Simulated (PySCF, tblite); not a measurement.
# C4H11Ge radical: geometry, infrared bands and EPR parameters

Aim: predict the infrared bands and EPR parameters of C4H11Ge radical (`[CH2][Ge]([CH3])([CH3])[CH3]`).

Computed with tblite 0.8.0 and PySCF 2.14.0, with density-fitted response routines of our own, on a single molecule in the gas phase. Atoms count from 0, in the outputs and in this text.

## 1. Starting geometry

16 atoms, charge 0, multiplicity 2; geometry from: force field or distance geometry start.

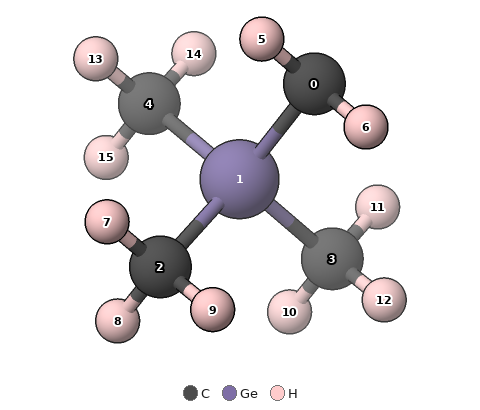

The starting geometry (carbon dark grey, germanium purple, hydrogen pink), atoms numbered.

## 2. Geometry optimisation with GFN2-xTB

What the job is given:

```
{"job": {"kind": "relax", "xc": "GFN2-xTB", "basis": "xTB"}, "charge": 0, "multiplicity": 2}
C     -1.027900    -0.584300     1.717300
Ge    -0.067300    -0.095700     0.096600
C     -0.031600     1.830200    -0.080600
C     -0.934500    -0.884800    -1.448400
C      1.761100    -0.760000     0.236800
H     -0.543100    -0.127500     2.596100
H     -2.076200    -0.200200     1.642300
H      0.463300     2.290400     0.802600
H      0.520200     2.104300    -1.002800
H     -1.086400     2.208000    -0.150300
H     -0.380200    -0.617200    -2.360300
H     -0.948600    -1.999500    -1.330300
H     -1.980000    -0.514600    -1.499600
H      2.263100    -0.306200     1.109100
H      1.746600    -1.853600     0.338600
H      2.313900    -0.480300    -0.678500
```

The run is started by

```console
> OMP_NUM_THREADS=1 python probes_run.py task.json out
```

The driver reads the jobs from task.json and runs them one after another.

Log:

```text
step      E/eV     max force
  0    -434.48384    1.963
  1    -434.65832    1.292
  2    -434.74186    0.715
  3    -434.77903    0.570
  4    -434.85213    0.680
  5    -434.87981    0.519
  6    -434.89962    0.441
  7    -434.91203    0.414
  8    -434.91886    0.224
  9    -434.92219    0.157
 10    -434.92484    0.126
 11    -434.92737    0.160
 12    -434.92997    0.164
 13    -434.93240    0.157
 14    -434.93439    0.100
 15    -434.93587    0.090
 16    -434.93723    0.112
 17    -434.93913    0.155
 18    -434.94215    0.194
 19    -434.94629    0.195
 20    -434.95061    0.175
 21    -434.95420    0.172
 22    -434.95704    0.193
 23    -434.95908    0.144
 24    -434.96019    0.062
 25    -434.96064    0.040
 26    -434.96087    0.057
 27    -434.96111    0.066
 28    -434.96144    0.057
 29    -434.96184    0.035
 30    -434.96197    0.032
 31    -434.96208    0.027
 32    -434.96218    0.024
 33    -434.96229    0.027
 34    -434.96238    0.022
 35    -434.96246    0.025
 36    -434.96257    0.033
 37    -434.96278    0.058
 38    -434.96311    0.074
 39    -434.96346    0.060
 40    -434.96367    0.038
 41    -434.96376    0.024
 42    -434.96383    0.026
 43    -434.96393    0.033
 44    -434.96405    0.036
 45    -434.96413    0.027
 46    -434.96417    0.014
 47    -434.96418    0.015
 48    -434.96419    0.010
```

Step by step: (not every step is listed)

| step | energy from step 0 (eV) | largest force (eV/Å) |
| --- | --- | --- |
| 0 | 0.0000 | 1.9625 |
| 1 | -0.1745 | 1.2922 |
| 2 | -0.2580 | 0.7146 |
| 3 | -0.2952 | 0.5704 |
| 4 | -0.3683 | 0.6802 |
| 5 | -0.3960 | 0.5189 |
| 6 | -0.4158 | 0.4409 |
| 7 | -0.4282 | 0.4145 |
| 8 | -0.4350 | 0.2243 |
| 11 | -0.4435 | 0.1601 |
| 14 | -0.4506 | 0.1004 |
| 17 | -0.4553 | 0.1546 |
| 20 | -0.4668 | 0.1747 |
| 23 | -0.4752 | 0.1443 |
| 26 | -0.4770 | 0.0568 |
| 29 | -0.4780 | 0.0347 |
| 32 | -0.4783 | 0.0239 |
| 35 | -0.4786 | 0.0249 |
| 38 | -0.4793 | 0.0736 |
| 41 | -0.4799 | 0.0242 |
| 43 | -0.4801 | 0.0329 |
| 44 | -0.4802 | 0.0361 |
| 45 | -0.4803 | 0.0271 |
| 46 | -0.4803 | 0.0136 |
| 47 | -0.4803 | 0.0153 |
| 48 | -0.4803 | 0.0096 |

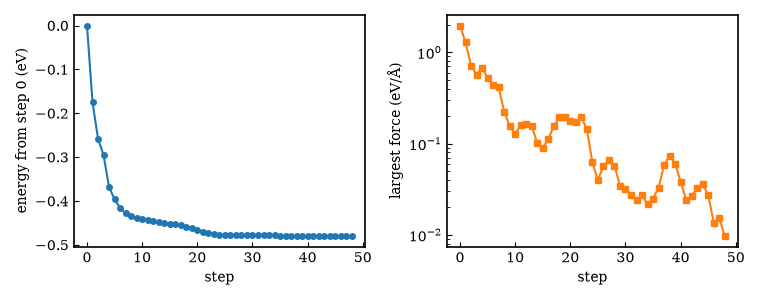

Energy and largest force along the relaxation.

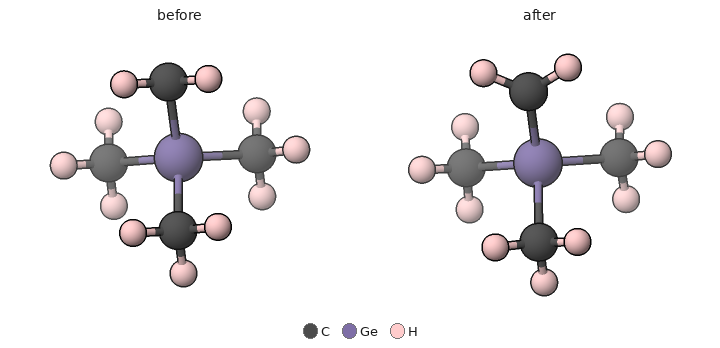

Before and after, at one scale.

Distances of close pairs at the start and the end, largest changes first:

| bond | before (Å) | after (Å) | change (Å) |
| --- | --- | --- | --- |
| Ge1–C2 | 1.934 | 2.000 | +0.065 |
| Ge1–C3 | 1.940 | 1.987 | +0.047 |
| C0–H6 | 1.119 | 1.075 | -0.043 |
| C2–H9 | 1.123 | 1.085 | -0.037 |
| Ge1–C4 | 1.950 | 1.987 | +0.036 |
| C3–H11 | 1.121 | 1.086 | -0.035 |
| C0–Ge1 | 1.946 | 1.915 | -0.032 |
| C0–H5 | 1.103 | 1.075 | -0.027 |

The next job starts from the end point, and lists it.

## 3. Infrared spectrum with GFN2-xTB

What the job is given:

```
{"job": {"kind": "ir", "xc": "GFN2-xTB", "basis": "xTB"}, "charge": 0, "multiplicity": 2}
C     -1.051848    -0.426754     1.730084
Ge    -0.076448    -0.051038     0.125847
C      0.020718     1.921893    -0.185954
C     -0.999798    -0.867698    -1.432109
C      1.782398    -0.732033     0.291585
H     -0.578668    -0.491576     2.693693
H     -2.118004    -0.567702     1.739780
H      0.521632     2.416354     0.640122
H      0.574449     2.125683    -1.097087
H     -0.974285     2.343582    -0.285592
H     -0.486808    -0.616902    -2.355968
H     -1.027974    -1.949470    -1.342838
H     -2.021821    -0.507535    -1.503934
H      2.274428    -0.297195     1.156545
H      1.791196    -1.811860     0.404879
H      2.363233    -0.478805    -0.590462
```

Log:

```text
mode    cm-1     km/mol
  1      14.5      0.52
  2      96.6      0.00
  3     108.7      0.00
  4     120.4      0.00
  5     149.6      0.28
  6     162.2      0.01
  7     164.7      1.14
  8     170.0      2.61
  9     172.6      4.09
 10     449.7     60.07
 11     523.5      7.94
 12     566.2     77.88
 13     580.5     53.44
 14     638.0     22.99
 15     659.7     15.46
 16     710.2      0.09
 17     745.1     42.93
 18     767.4     86.65
 19     801.4     77.59
 20     802.0     59.54
 21     803.1    133.68
 22    1304.7      7.48
 23    1320.6      0.65
 24    1325.4      0.80
 25    1360.8      1.38
 26    1460.9      0.30
 27    1466.0      0.42
 28    1467.7      0.02
 29    1469.9      0.36
 30    1471.5      0.58
 31    1475.8      0.75
 32    3022.5      7.88
 33    3023.9     10.06
 34    3024.2      6.14
 35    3025.3      1.98
 36    3027.7     42.85
 37    3028.0     10.62
 38    3031.1     67.11
 39    3033.2     47.98
 40    3034.9     54.32
 41    3084.9     22.33
 42    3125.0     38.99
```

Which atoms move in the most intense modes:

| cm⁻¹ | km/mol | atoms |
| --- | --- | --- |
| 450 | 60.1 | H6 34 %, H5 34 %, C0 25 % |
| 566 | 77.9 | C2 30 %, Ge1 19 %, C3 15 %, C4 15 % |
| 767 | 86.7 | H15 16 %, H10 16 % |
| 801 | 77.6 | H13 21 %, H12 20 %, H14 15 %, H11 14 % |
| 802 | 59.5 | H7 20 %, H9 20 %, H11 11 %, C2 10 % |
| 803 | 133.7 | H10 16 %, H15 16 %, H8 15 % |
| 3031 | 67.1 | H14 33 %, H11 29 %, H8 24 % |
| 3035 | 54.3 | H9 46 %, H7 36 % |

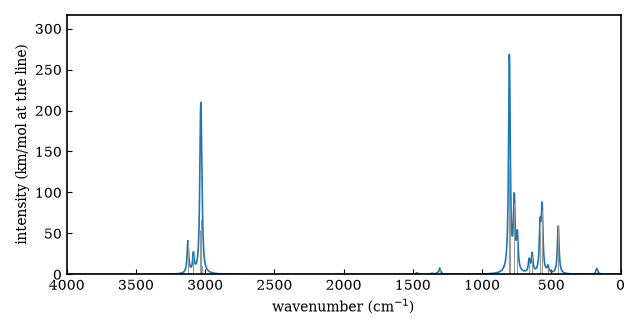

The infrared spectrum from these modes, unscaled. Lines are broadened to a width of 14 cm⁻¹ (Lorentzian).

## 4. g tensor and hyperfine couplings: B3LYP/def2-TZVP-core+pcH-1

Settings changed since step 3:

```diff
@@ -1,2 +1,2 @@
-{"job": {"kind": "ir", "xc": "GFN2-xTB", "basis": "xTB"}, "charge": 0, "multiplicity": 2}
+{"job": {"kind": "epr", "basis": "pcH-1"}, "charge": 0, "multiplicity": 2}
 C     -1.051848    -0.426754     1.730084
```

With the program's defaults for keys left out, this is: UKS B3LYP, def2-TZVP-core on Ge, pcH-1 on C H, non-relativistic, mean-field spin-orbit, GIAO.

Log:

```text
UKS, coarse grid
  cycle   1  E = -2235.95315744  |g| = 1.37e+00
  cycle   2  E = -2235.87756016  |g| = 9.97e-01
  cycle   3  E = -2236.06881323  |g| = 3.58e-01
  cycle   4  E = -2236.09781021  |g| = 3.15e-02
  cycle   5  E = -2236.09823266  |g| = 1.20e-02
  cycle   6  E = -2236.09831076  |g| = 2.22e-03
  cycle   7  E = -2236.09831297  |g| = 1.03e-03
  cycle   8  E = -2236.09831225  |g| = 3.79e-04
UKS, final grid
  cycle   1  E = -2236.09830081  |g| = 3.17e-04
  cycle   2  E = -2236.09830079  |g| = 4.10e-04
  cycle   3  E = -2236.09830085  |g| = 4.62e-05
  cycle   4  E = -2236.09830085  |g| = 1.80e-05
E = -2236.09830085 Eh   <S^2> = 0.7537 (exact 0.7500)
g shifts (ppm)      1          2          3
  rmc          -136       -136       -136
  gc             38         12         34
  oz_so       -1351       -276        421
  total       -1449       -400        319
hyperfine (MHz)  atom isotope    a_iso     a_fc   dipolar eigenvalues
    0   13C      87.52      87.72    -78.01    -76.87    154.88
    1  73Ge      19.51      19.85     -1.08     -0.48      1.56
    2   13C      38.65      38.66     -4.20     -4.04      8.23
    3   13C       7.95       7.96     -1.25     -1.08      2.33
    4   13C       8.00       8.00     -1.25     -1.08      2.33
    5    1H     -58.06     -58.06    -37.83     -0.62     38.46
    6    1H     -58.06     -58.06    -37.83     -0.62     38.46
    7    1H      -2.97      -2.97     -3.34     -0.96      4.31
    8    1H       7.95       7.95     -2.59     -1.06      3.66
    9    1H      -2.97      -2.97     -3.35     -0.96      4.31
   10    1H       0.73       0.73     -1.25     -1.02      2.27
   11    1H      -1.18      -1.18     -2.23     -1.50      3.73
   12    1H      -0.65      -0.65     -1.89     -1.53      3.42
   13    1H      -0.65      -0.65     -1.89     -1.53      3.42
   14    1H      -1.18      -1.18     -2.24     -1.49      3.73
   15    1H       0.73       0.74     -1.25     -1.02      2.27
```

Wall time 2.7 min (1 thread of Arm Neoverse V1, shared host); peak memory 1.1 GiB.

Principal g values 2.00087, 2.00192, 2.00264; g(iso) = 2.00181, against 2.00232 for a free electron.

Mean a(iso) over the nuclei that a row names, and the largest dipolar term of the row (other rows stand at the frozen geometry):

| nuclei | isotope | a(iso) (MHz) | a(iso) (G, at g = 2.0023) | largest dipolar term (MHz) |
| --- | --- | --- | --- | --- |
| C0 | 13C | 87.5 | 31.2 | 154.9 |
| H5, H6 | 1H | -58.1 | -20.7 | 38.5 |
| Ge1 | 73Ge | 19.5 | 7.0 | 1.6 |
| C2, C3, C4 | 13C | 18.2 | 6.5 | 8.2 |
| H7, H8, H9, H10, H11 and 4 more | 1H | 0.0 | 0.0 | 4.3 |

Mulliken spin populations:

C0 1.07; Ge1 -0.05; C2 0.04; C3 0.01; C4 0.01; H5 -0.04; H6 -0.04; H7 0.00; H8 0.00; H9 0.00; H10 0.00; H11 0.00; H12 0.00; H13 0.00; H14 0.00; H15 0.00

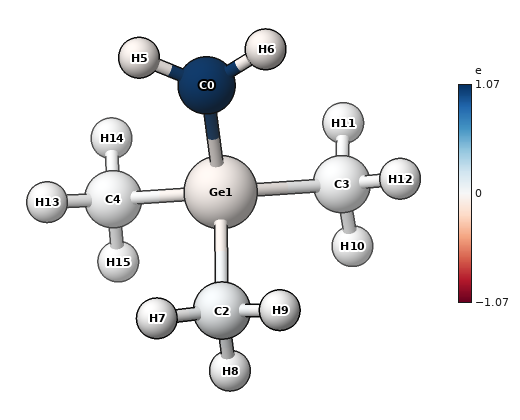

Mulliken spin populations, as colours on the atoms.

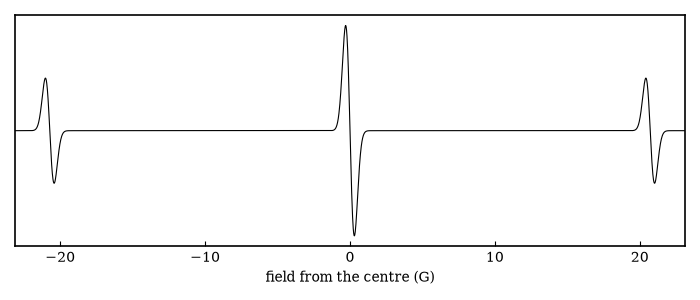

First-order isotropic spectrum (first derivative, main isotopes with spin only, couplings over 0.8 MHz, Gaussian width 0.3 G; couplings of the frozen geometry, rotation of groups not averaged beyond the rows shown).

Orbitals, density, ELF and potential are computed afterwards from the orbital file.

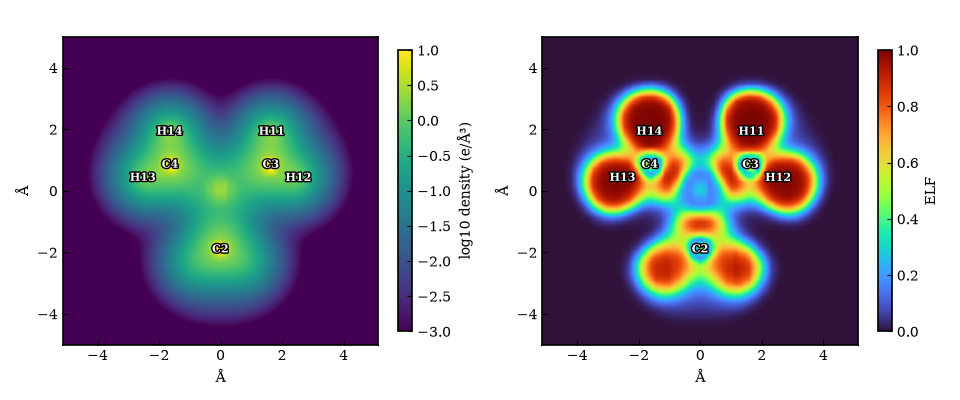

Density (left) and ELF (right) in a plane through or near 7 of the atoms.

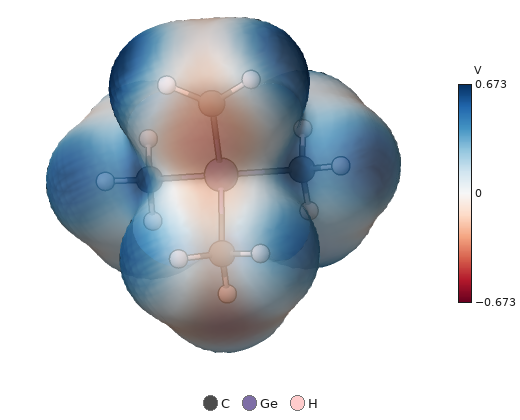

The potential that a unit positive charge feels on the 0.002 e/bohr³ surface, from -0.32 V near C0 to 0.67 V near H5.

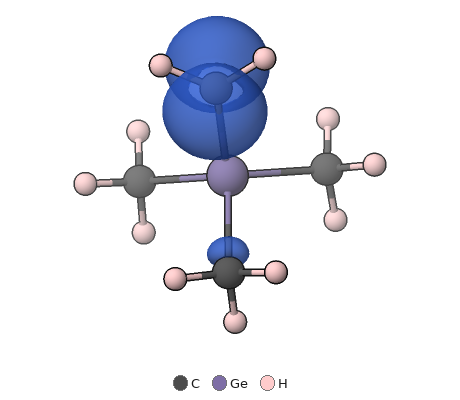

Spin density at ±0.04 e/Å³ (alpha excess blue, beta excess red).

## 5. Outcome

| quantity | value |
| --- | --- |
| strongest single infrared mode (GFN2-xTB) | 803 cm⁻¹, 134 km/mol |
| zero-point energy (GFN2-xTB) | 81.2 kcal/mol |
| g(iso) (B3LYP) | 2.00181 |
| ⟨S²⟩ | 0.754 (exact 0.75) |
| largest a(iso) (averaged by class) | 13C on C0, 87.5 MHz |
| potential on the surface of density 0.002 e/bohr³, 1st and 99th percentile | -0.32 V and 0.67 V |

What this shows: Relaxing lowered the energy by 0.480 eV in 48 steps; the close pair that moved most is Ge1–C2, from 1.934 to 2.000 Å. All 42 modes are real, so the xTB geometry is a minimum. Unscaled tight-binding wavenumbers are off by several per cent, some by more. Its intensities can rank the bands wrongly. C0 carries the largest spin population, 1.07 e. The isotropic g lies 0.5 ppt below the free-electron value. The hyperfine terms hold no scalar relativity, which the heavier nuclei need. The conformer search found further structures of the same energy, which may be mirror or relabelled copies of this one.
